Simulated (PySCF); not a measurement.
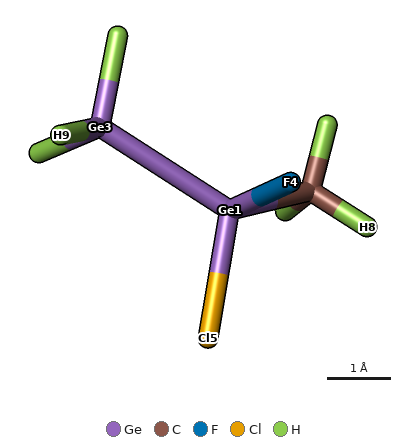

Fig. 1: The structure as given in the input (stick view, seen at a tilt; atoms are numbered from 1 in the order of the input). Sticks mark near contacts. Bond lengths as drawn: Cl–Ge 2.10 Å, C–Ge 1.99 Å, C–H 1.09 to 1.10 Å, F–Ge 1.79 Å, Ge–Ge 2.48 Å and Ge–H 1.48 to 1.50 Å.

Geometry relaxation, with input and output: CH6ClFGe2

- system: CH6ClFGe2, SMILES [CH3][Ge]([F])([Cl])[GeH3]
- method: PBE0-D3(BJ)/def2-SVP geometry optimisation, gas phase (PySCF 2.14.0)

### The input
```
{"job": {"xc": "PBE0", "basis": "def2-SVP", "d3": "d3bj", "grid": 2, "kind": "geom", "shake": 0.01}, "charge": 0, "multiplicity": 1}
Ge     0.197828    -0.629620     0.304336
C      1.910976     0.255673    -0.174844
Ge    -1.991624     0.416161    -0.223378
F      0.297709    -0.634110     2.096209
Cl     0.259629    -2.664183    -0.214918
H      1.933347     1.288193     0.187125
H      2.065204     0.254835    -1.249059
H      2.740132    -0.291484     0.287367
H     -3.115495    -0.212827     0.534985
H     -1.985326     1.877144     0.135575
H     -2.279693     0.311720    -1.673098
```

The first line tells a small driver script what to run in PySCF; the rest is the geometry in Å.

Hardware: 1 CPU thread, shared host.

Launch command:
```bash
OMP_NUM_THREADS=1 python <driver script> task.json out
```

### Output
```
step   0  E = -4754.26992080  max force = 0.033038
step   1  E = -4754.27585493  max force = 0.028484
step   2  E = -4754.27734786  max force = 0.005626
step   3  E = -4754.27749366  max force = 0.001766
step   4  E = -4754.27756966  max force = 0.001271
step   5  E = -4754.27760352  max force = 0.001453
step   6  E = -4754.27762569  max force = 0.000757
step   7  E = -4754.27763050  max force = 0.000142
optimisation converged
```

### Trajectory as extended XYZ (Å, eV, eV/Å), 8 frames, from step=0 to step=7
```
11
Properties=species:S:1:pos:R:3:forces:R:3 step=0 energy=-129370.27406
Ge    0.1978   -0.6296    0.3043    0.4439   1.6989   1.4112
C     1.9110    0.2557   -0.1748   -0.6433  -0.3885   0.2181
Ge   -1.9916    0.4162   -0.2234    0.9441  -0.2533   0.4893
F     0.2977   -0.6341    2.0962   -0.2024  -0.0155  -1.0207
Cl    0.2596   -2.6642   -0.2149   -0.0131  -0.9755  -0.3640
H     1.9333    1.2882    0.1871   -0.1540   0.1406   0.1031
H     2.0652    0.2548   -1.2491    0.0035   0.0039  -0.5267
H     2.7401   -0.2915    0.2874   -0.0152  -0.1712   0.1448
H    -3.1155   -0.2128    0.5350   -0.4503  -0.5021   0.4545
H    -1.9853    1.8771    0.1356    0.1995   0.6179   0.1950
H    -2.2797    0.3117   -1.6731   -0.1127  -0.1552  -1.1046
11
Properties=species:S:1:pos:R:3:forces:R:3 step=1 energy=-129370.43553
Ge    0.1889   -0.5740    0.3606    0.0449  -0.2753  -1.3784
C     1.8650    0.2395   -0.1412    0.1780   0.0488  -0.0408
Ge   -1.9072    0.4309   -0.2517   -0.2346   0.1112  -0.1076
F     0.1177   -0.5993    2.0612    0.0565  -0.0496   1.4647
Cl    0.2314   -2.6755   -0.2328   -0.0179   0.2805   0.0457
H     1.8864    1.2847    0.2035   -0.0119  -0.0298  -0.0012
H     2.0082    0.2181   -1.2320   -0.0710  -0.0191   0.0365
H     2.6923   -0.3109    0.3310   -0.0291   0.0006   0.0117
H    -3.0261   -0.2745    0.5398    0.0815   0.0499  -0.0714
H    -1.8577    1.9274    0.1369   -0.0112  -0.1257  -0.0359
H    -2.1653    0.3043   -1.7659    0.0148   0.0084   0.0767
11
Properties=species:S:1:pos:R:3:forces:R:3 step=2 energy=-129370.47616
Ge    0.1925   -0.5733    0.3691   -0.0790  -0.0912   0.2199
C     1.8712    0.2374   -0.1430    0.0597   0.0207   0.0401
Ge   -1.9190    0.4360   -0.2603   -0.0004  -0.0052   0.0092
F     0.1495   -0.6131    2.1271    0.0649  -0.0004  -0.2893
Cl    0.2291   -2.6573   -0.2438   -0.0209   0.1335   0.0341
H     1.8981    1.2809    0.2035   -0.0009  -0.0075  -0.0008
H     1.9942    0.2147   -1.2349   -0.0420  -0.0161  -0.0064
H     2.6988   -0.3187    0.3207   -0.0183  -0.0046   0.0047
H    -3.0373   -0.2700    0.5174   -0.0004  -0.0119  -0.0080
H    -1.8785    1.9252    0.1253    0.0018   0.0004  -0.0019
H    -2.1651    0.3090   -1.7717    0.0356  -0.0176  -0.0016
11
Properties=species:S:1:pos:R:3:forces:R:3 step=3 energy=-129370.48013
Ge    0.1903   -0.5692    0.3732   -0.0374  -0.0203   0.0908
C     1.8696    0.2374   -0.1409    0.0278   0.0139   0.0078
Ge   -1.9181    0.4369   -0.2581   -0.0055  -0.0006  -0.0007
F     0.1624   -0.6131    2.1238    0.0399  -0.0077  -0.0790
Cl    0.2188   -2.6462   -0.2442   -0.0173   0.0392   0.0059
H     1.9015    1.2804    0.2059    0.0024  -0.0029  -0.0036
H     1.9823    0.2127   -1.2339   -0.0099  -0.0030  -0.0039
H     2.6956   -0.3236    0.3191   -0.0086  -0.0057  -0.0005
H    -3.0388   -0.2738    0.5116   -0.0051  -0.0070  -0.0072
H    -1.8827    1.9267    0.1242   -0.0066   0.0034  -0.0022
H    -2.1471    0.3027   -1.7712    0.0204  -0.0094  -0.0074
11
Properties=species:S:1:pos:R:3:forces:R:3 step=4 energy=-129370.48219
Ge    0.1880   -0.5633    0.3838    0.0104   0.0654   0.0003
C     1.8688    0.2372   -0.1396   -0.0230  -0.0064  -0.0176
Ge   -1.9189    0.4393   -0.2550    0.0022  -0.0036  -0.0041
F     0.1845   -0.6159    2.1295    0.0144  -0.0112   0.0537
Cl    0.2009   -2.6324   -0.2442   -0.0119  -0.0451  -0.0155
H     1.9104    1.2795    0.2077    0.0028   0.0014  -0.0003
H     1.9685    0.2117   -1.2340    0.0118   0.0047   0.0003
H     2.6931   -0.3316    0.3130    0.0028  -0.0049  -0.0023
H    -3.0457   -0.2791    0.4985   -0.0052  -0.0008  -0.0066
H    -1.8971    1.9307    0.1212   -0.0110   0.0009  -0.0019
H    -2.1190    0.2946   -1.7715    0.0068  -0.0004  -0.0059
11
Properties=species:S:1:pos:R:3:forces:R:3 step=5 energy=-129370.48312
Ge    0.1874   -0.5580    0.3944    0.0179   0.0747  -0.0121
C     1.8674    0.2369   -0.1402   -0.0276  -0.0130  -0.0231
Ge   -1.9187    0.4413   -0.2525    0.0038  -0.0071  -0.0040
F     0.2024   -0.6180    2.1392    0.0021  -0.0085   0.0611
Cl    0.1863   -2.6242   -0.2428   -0.0078  -0.0584  -0.0150
H     1.9172    1.2785    0.2076    0.0031   0.0020   0.0024
H     1.9585    0.2115   -1.2353    0.0135   0.0056   0.0019
H     2.6913   -0.3377    0.3058    0.0068  -0.0004  -0.0029
H    -3.0516   -0.2836    0.4858   -0.0036   0.0010  -0.0050
H    -1.9115    1.9338    0.1192   -0.0091   0.0000   0.0001
H    -2.0952    0.2903   -1.7716    0.0009   0.0041  -0.0032
11
Properties=species:S:1:pos:R:3:forces:R:3 step=6 energy=-129370.48372
Ge    0.1877   -0.5520    0.4067    0.0142   0.0389  -0.0075
C     1.8660    0.2362   -0.1427   -0.0141  -0.0133  -0.0140
Ge   -1.9183    0.4428   -0.2496    0.0023  -0.0073  -0.0029
F     0.2203   -0.6188    2.1518   -0.0054  -0.0004   0.0234
Cl    0.1708   -2.6184   -0.2377   -0.0024  -0.0299  -0.0023
H     1.9245    1.2773    0.2056    0.0015   0.0011   0.0037
H     1.9491    0.2117   -1.2385    0.0040   0.0032   0.0010
H     2.6909   -0.3430    0.2957    0.0052   0.0027  -0.0020
H    -3.0579   -0.2898    0.4704   -0.0003  -0.0002  -0.0022
H    -1.9291    1.9359    0.1193   -0.0034  -0.0007   0.0031
H    -2.0704    0.2888   -1.7715   -0.0016   0.0060  -0.0001
11
Properties=species:S:1:pos:R:3:forces:R:3 step=7 energy=-129370.48385
Ge    0.1884   -0.5498    0.4102    0.0046   0.0060  -0.0012
C     1.8657    0.2357   -0.1450   -0.0003  -0.0073  -0.0053
Ge   -1.9181    0.4426   -0.2487    0.0002  -0.0038  -0.0023
F     0.2241   -0.6164    2.1559   -0.0041   0.0046   0.0003
Cl    0.1669   -2.6186   -0.2324   -0.0001  -0.0045   0.0050
H     1.9265    1.2768    0.2032    0.0005   0.0002   0.0020
H     1.9466    0.2112   -1.2409   -0.0020   0.0016  -0.0003
H     2.6919   -0.3436    0.2911    0.0017   0.0017  -0.0016
H    -3.0591   -0.2939    0.4650    0.0009  -0.0021  -0.0012
H    -1.9352    1.9351    0.1226   -0.0008  -0.0009   0.0040
H    -2.0642    0.2918   -1.7716   -0.0006   0.0046   0.0006
```

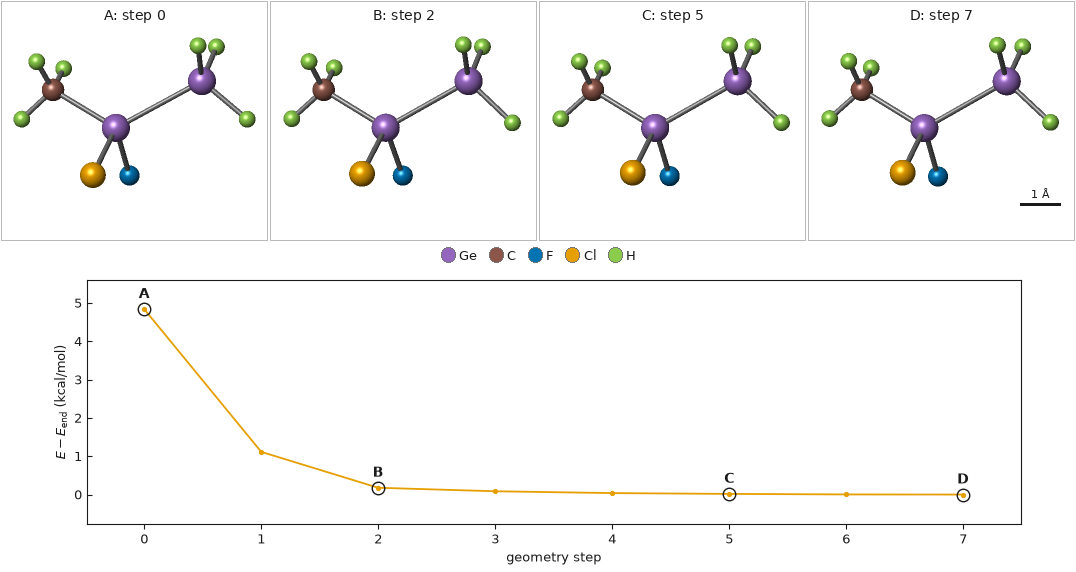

Fig. 2: Frames of the relaxation (ball-and-stick view, seen at an oblique angle) above the curves, on which the letters mark them (steps are counted from 0).

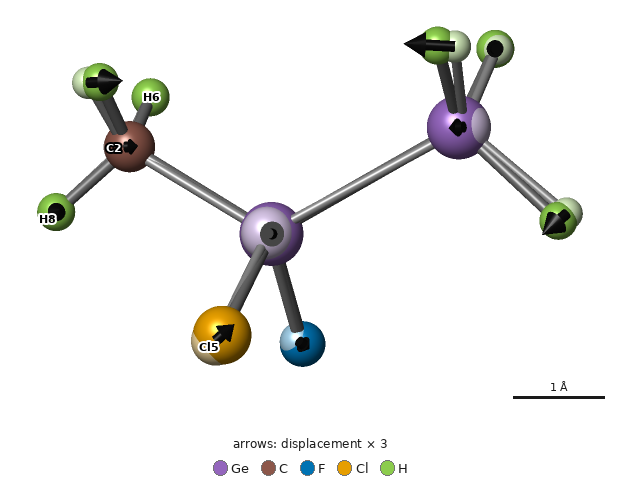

Fig. 3: Start (faint) and end (solid) with the displacements as black arrows, magnified 3 times (ball-and-stick view, seen at an oblique angle). The two geometries are laid on each other by the best rigid fit. The energy falls by 4.84 kcal/mol in 7 geometry steps. The largest force component goes from 1.7 to 0.0073 eV/Å. H11 moves most after the best rigid fit: 0.19 Å. Largest moves by element: H 0.19 Å, Ge 0.13 Å, Cl 0.09 Å, F 0.06 Å, C 0.05 Å. Among the contacts that change: Ge1–Cl5 2.101 → 2.166 Å, Ge1–Ge3 2.483 → 2.420 Å, Ge3–H11 1.482 → 1.537 Å, Ge1–C2 1.987 → 1.934 Å. Among the angles that change: C2–Ge1–F4 101.2° → 106.5°, Ge3–Ge1–Cl5 112.4° → 107.6°, Ge1–Ge3–H9 112.2° → 108.9°. (Atoms are counted from 1 in the order of the input.)

### Results in brief

```csv
quantity,value
outcome,converged
total energy,−4754.277631 hartree
dipole moment,3.00 D
point group,C1
wall time,2 min
peak memory,0.73 GiB
```

Hardware: one thread of Arm Neoverse V1. The machine was shared with other jobs.
